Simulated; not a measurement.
## Geometry relaxation of C3H7AlO (part 2 of 2)

C3H7AlO; RKS CAM-B3LYP-D4/6-31G. It belongs to a series of runs on one base structure; here: end point B relaxed.

Geometry of the input (Å):
```
C  -1.4932  -1.1069  0.3349
O  -0.6938  -0.4680  -0.6269
C  0.5196  -0.2147  -0.0268
C  0.4209  0.6098  1.3283
Al 0.9360  -1.2969  1.5909
H  -2.5341  -1.2094  -0.1465
H  -1.1253  -2.0523  0.6463
H  -1.6522  -0.3838  1.1997
H  1.3693  0.2038  -0.6650
H  1.1732  1.3223  1.4633
H  -0.6669  0.7844  1.5466
H  0.7347  -2.7014  2.3605
```

**Trajectory as extended XYZ, continued**
```
12
Properties=species:S:1:pos:R:3:forces:R:3 step=3 energy=-11861.30501
C    -1.6566   -1.0998    0.2309    0.1936   0.1286   0.1389
O    -0.7113   -0.4077   -0.6011   -0.3458  -0.0851  -0.0558
C     0.5574   -0.2397    0.0422   -0.0149   0.0941   0.4352
C     0.5227    0.5844    1.4000    0.1355  -0.2894  -0.1443
Al    0.9568   -1.3141    1.6510   -0.0404   0.1658  -0.0256
H    -2.5819   -1.2431   -0.3145   -0.0654   0.0224  -0.2573
H    -1.2557   -2.0925    0.5120   -0.0320  -0.0308  -0.0575
H    -1.8835   -0.5374    1.1492   -0.0605  -0.0577  -0.1205
H     1.2685    0.1456   -0.6837   -0.0771  -0.0719  -0.0314
H     1.2564    1.3922    1.4174   -0.0582  -0.0342   0.0840
H    -0.4680    0.9496    1.6924    0.2137   0.0447  -0.0045
H     0.9833   -2.6508    2.5095    0.1515   0.1135   0.0387
12
Properties=species:S:1:pos:R:3:forces:R:3 step=4 energy=-11861.36961
C    -1.7137   -1.1009    0.1969   -0.3004   0.1212  -0.0310
O    -0.7724   -0.3459   -0.5683    0.1793  -0.1304   0.1220
C     0.5109   -0.2426    0.0679   -0.0026   0.2120   0.0391
C     0.5775    0.5792    1.4225    0.0285  -0.0206  -0.0988
Al    0.9741   -1.3024    1.6595   -0.0205  -0.2124   0.1089
H    -2.5639   -1.3215   -0.4517    0.0264   0.0311   0.0650
H    -1.2646   -2.0595    0.5249   -0.0496   0.0474  -0.0421
H    -2.0703   -0.5415    1.0778    0.0109  -0.1390  -0.1132
H     1.2180    0.0845   -0.6905    0.0147   0.0368   0.0612
H     1.3472    1.3530    1.4432   -0.0710   0.0142  -0.0866
H    -0.3768    0.9872    1.7678    0.0760  -0.0224  -0.0255
H     1.1220   -2.6028    2.5555    0.1082   0.0621   0.0010
12
Properties=species:S:1:pos:R:3:forces:R:3 step=5 energy=-11861.40221
C    -1.7598   -1.0858    0.1655   -0.0931   0.0304   0.0729
O    -0.7610   -0.3716   -0.5631    0.0670   0.0010  -0.0844
C     0.5126   -0.2615    0.0795   -0.1854   0.0103   0.2965
C     0.5863    0.5537    1.4320    0.0562   0.0816  -0.0659
Al    1.0219   -1.3186    1.6709    0.0505  -0.1414   0.0903
H    -2.5970   -1.2534   -0.5125    0.0056   0.0344   0.0126
H    -1.3802   -2.0726    0.4986    0.0454   0.0848  -0.0450
H    -2.1192   -0.5261    1.0422    0.0203  -0.0577  -0.0732
H     1.2181    0.0801   -0.6696    0.0752  -0.0246  -0.0606
H     1.3361    1.3497    1.4370   -0.0972  -0.0390  -0.0693
H    -0.3685    0.9450    1.7920    0.0156  -0.0305  -0.0101
H     1.2989   -2.5520    2.6329    0.0399   0.0507  -0.0636
12
Properties=species:S:1:pos:R:3:forces:R:3 step=6 energy=-11861.41888
C    -1.7956   -1.0626    0.1394   -0.0279  -0.0720   0.0334
O    -0.7573   -0.3770   -0.5606    0.0428   0.0283  -0.0832
C     0.5025   -0.2876    0.1073   -0.2679  -0.0916   0.2203
C     0.5844    0.5384    1.4477    0.1490   0.1388  -0.1649
Al    1.0530   -1.3294    1.6992    0.0922  -0.0936   0.0749
H    -2.6164   -1.2080   -0.5653    0.0401   0.0296   0.0445
H    -1.4432   -2.0560    0.4822    0.0054   0.0824  -0.0363
H    -2.1673   -0.4997    1.0067    0.0251  -0.0003  -0.0406
H     1.2244    0.0263   -0.6407    0.0776   0.0019  -0.0027
H     1.3099    1.3563    1.4116   -0.0852  -0.0515   0.0389
H    -0.3716    0.9171    1.8166   -0.0140  -0.0650   0.0095
H     1.4654   -2.5308    2.6613   -0.0372   0.0930  -0.0939
12
Properties=species:S:1:pos:R:3:forces:R:3 step=7 energy=-11861.42922
C    -1.8203   -1.0465    0.1195    0.0112  -0.1045   0.0013
O    -0.7522   -0.3898   -0.5658    0.0229   0.0320  -0.0466
C     0.4929   -0.3142    0.1275   -0.1614  -0.0655   0.1164
C     0.5834    0.5313    1.4509    0.1617   0.0737  -0.1202
Al    1.0940   -1.3293    1.7201    0.0066  -0.0261   0.0235
H    -2.6392   -1.1612   -0.5938    0.0745   0.0169   0.0371
H    -1.4962   -2.0480    0.4611   -0.0244   0.0630  -0.0220
H    -2.1845   -0.4775    0.9839    0.0225   0.0323   0.0052
H     1.2337   -0.0186   -0.6138    0.0253  -0.0123   0.0354
H     1.2808    1.3712    1.3968   -0.0897  -0.0242   0.0263
H    -0.3775    0.8766    1.8404   -0.0028  -0.0691   0.0248
H     1.5733   -2.5072    2.6787   -0.0466   0.0838  -0.0811
12
Properties=species:S:1:pos:R:3:forces:R:3 step=8 energy=-11861.43913
C    -1.8407   -1.0261    0.1002    0.0194  -0.0198  -0.0721
O    -0.7416   -0.4091   -0.5783   -0.0374  -0.0192   0.0430
C     0.4812   -0.3474    0.1504   -0.0153  -0.0249  -0.0053
C     0.5835    0.5251    1.4498    0.1102   0.0954  -0.0493
Al    1.1345   -1.3260    1.7399   -0.0048   0.0137  -0.0242
H    -2.6566   -1.1056   -0.6209    0.0660  -0.0060   0.0343
H    -1.5557   -2.0354    0.4450   -0.0243   0.0292  -0.0006
H    -2.1876   -0.4383    0.9585    0.0124   0.0177   0.0223
H     1.2501   -0.0805   -0.5783   -0.0363  -0.0129   0.0736
H     1.2227    1.4085    1.3644   -0.1249  -0.0724   0.0535
H    -0.3824    0.8020    1.8890    0.0841  -0.0564  -0.0370
H     1.6807   -2.4804    2.6858   -0.0492   0.0556  -0.0383
12
Properties=species:S:1:pos:R:3:forces:R:3 step=9 energy=-11861.44295
C    -1.8461   -1.0131    0.0966    0.0324   0.0026  -0.0335
O    -0.7359   -0.4197   -0.5845   -0.0088  -0.0251   0.0464
C     0.4810   -0.3615    0.1532    0.0440   0.0366  -0.0312
C     0.5878    0.5181    1.4442    0.0228   0.0545  -0.0077
Al    1.1651   -1.3246    1.7337   -0.0531  -0.0144   0.0227
H    -2.6573   -1.0911   -0.6280    0.0268  -0.0052   0.0191
H    -1.5766   -2.0200    0.4572   -0.0200   0.0081   0.0044
H    -2.1867   -0.4079    0.9459   -0.0002  -0.0014  -0.0002
H     1.2572   -0.0993   -0.5685   -0.0261  -0.0061   0.0139
H     1.1791    1.4321    1.3597   -0.0715  -0.0643   0.0030
H    -0.3823    0.7440    1.9035    0.0726  -0.0274   0.0004
H     1.7029   -2.4702    2.6926   -0.0189   0.0423  -0.0374
12
Properties=species:S:1:pos:R:3:forces:R:3 step=10 energy=-11861.44187 accepted=F
C    -1.8403   -1.0037    0.1024    0.0405   0.0243  -0.0513
O    -0.7317   -0.4247   -0.5881   -0.0093   0.0324  -0.0422
C     0.4880   -0.3511    0.1419   -0.0678  -0.0325   0.0436
C     0.5982    0.5109    1.4435   -0.0143  -0.0093  -0.0523
Al    1.1587   -1.3373    1.7130    0.0900  -0.0017  -0.0057
H    -2.6321   -1.1518   -0.6306   -0.0034  -0.0002  -0.0260
H    -1.5547   -1.9764    0.5319    0.0107  -0.0850   0.0272
H    -2.2167   -0.3592    0.9025   -0.0208   0.0571   0.0773
H     1.2550   -0.0753   -0.5831    0.0031  -0.0231   0.0288
H     1.1535    1.4430    1.3581    0.0280  -0.0053   0.0480
H    -0.3631    0.6969    1.9346   -0.0409   0.0250  -0.0302
H     1.6735   -2.4843    2.6795   -0.0158   0.0182  -0.0173
12
Properties=species:S:1:pos:R:3:forces:R:3 step=11 energy=-11861.44445
C    -1.8398   -1.0087    0.1016   -0.0126   0.0062  -0.0158
O    -0.7330   -0.4228   -0.5880   -0.0030  -0.0111   0.0181
C     0.4847   -0.3557    0.1461   -0.0003  -0.0058   0.0109
C     0.5897    0.5157    1.4416    0.0009   0.0045   0.0015
Al    1.1587   -1.3286    1.7230    0.0054  -0.0100   0.0031
H    -2.6430   -1.1192   -0.6269    0.0033   0.0016   0.0148
H    -1.5651   -2.0024    0.4953    0.0032   0.0143  -0.0048
H    -2.1949   -0.3824    0.9300    0.0036  -0.0115  -0.0094
H     1.2582   -0.0920   -0.5760    0.0016   0.0117   0.0019
H     1.1653    1.4370    1.3655   -0.0036  -0.0052  -0.0053
H    -0.3773    0.7224    1.9134    0.0062  -0.0027  -0.0106
H     1.6846   -2.4763    2.6799   -0.0047   0.0080  -0.0044
12
Properties=species:S:1:pos:R:3:forces:R:3 step=12 energy=-11861.44448
C    -1.8399   -1.0087    0.1015    0.0096  -0.0024   0.0068
O    -0.7327   -0.4226   -0.5865   -0.0045  -0.0004  -0.0072
C     0.4857   -0.3565    0.1466    0.0017   0.0103  -0.0026
C     0.5908    0.5146    1.4415   -0.0121  -0.0012   0.0008
Al    1.1593   -1.3298    1.7232    0.0029   0.0055  -0.0038
H    -2.6442   -1.1179   -0.6253    0.0016   0.0014  -0.0027
H    -1.5642   -2.0026    0.4933   -0.0030  -0.0020  -0.0009
H    -2.1941   -0.3850    0.9316   -0.0012   0.0011   0.0008
H     1.2575   -0.0865   -0.5750    0.0009  -0.0138  -0.0045
H     1.1654    1.4361    1.3623    0.0040   0.0013   0.0045
H    -0.3772    0.7221    1.9101    0.0003   0.0020   0.0077
H     1.6817   -2.4762    2.6822   -0.0002  -0.0018   0.0010
```

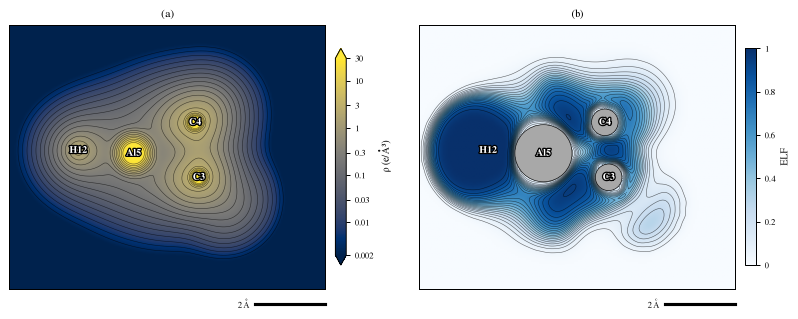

Fig. 1: (a) total electron density; (b) electron localisation function on the plane of atoms C3, Al5 and C4. Grey discs, where drawn, cover atomic cores. The section cuts through C, Al and H sites. C–C (1.56 Å): ρ at the midpoint is about 1.4 e/Å³; the ELF peaks at about 0.90 between the atoms, which marks localised, shared-pair bonding. C–Al (1.95 Å): ρ at the midpoint is about 0.58 e/Å³; the ELF peaks at about 0.85 in the valence shell of C, 0.7 Å from its nucleus, and is about 0.60 at the midpoint.

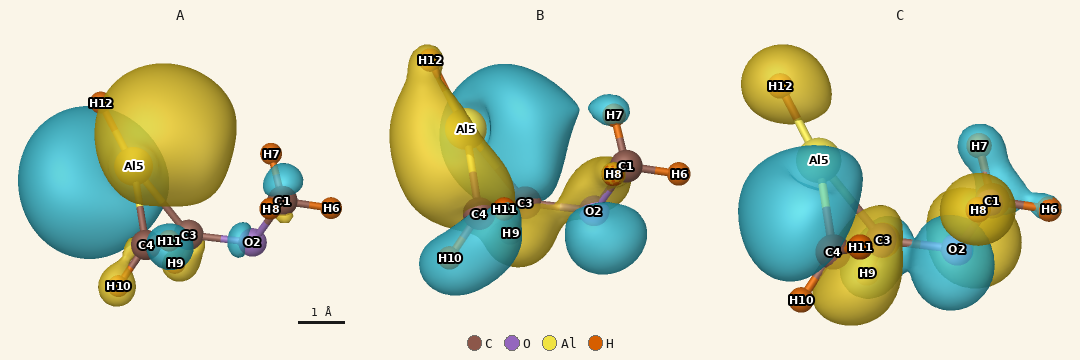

Fig. 2: Three frontier orbitals at ±0.08 Å⁻³ᐟ² (yellow and cyan are the two phases). C is the HOMO−1 (−7.96 eV). It lies mainly on O2 (35 %), C4 (30 %), Al5 (10 %) and C3 (10 %). B is the HOMO (−6.86 eV). By Hirshfeld shares it lies mainly on Al5 (25 %), C3 (25 %), O2 (20 %) and C4 (15 %). A is the LUMO (−0.58 eV). It lies mainly on Al5 (75 %). The HOMO–LUMO gap is 6.28 eV between the orbital energies.

Cost: the CAM-B3LYP-D4/6-31G relaxation behind this (12 atoms in its input) took 62 s of wall time on one thread of Arm Neoverse V1, with a peak memory of 0.17 GiB. Command: `dft run input.yaml --threads 1 --pin off --max-ram 2048MiB --backend cpu --events-out ev --progress --plain --runs-dir out`. The host was shared with other jobs. The program was a development build.
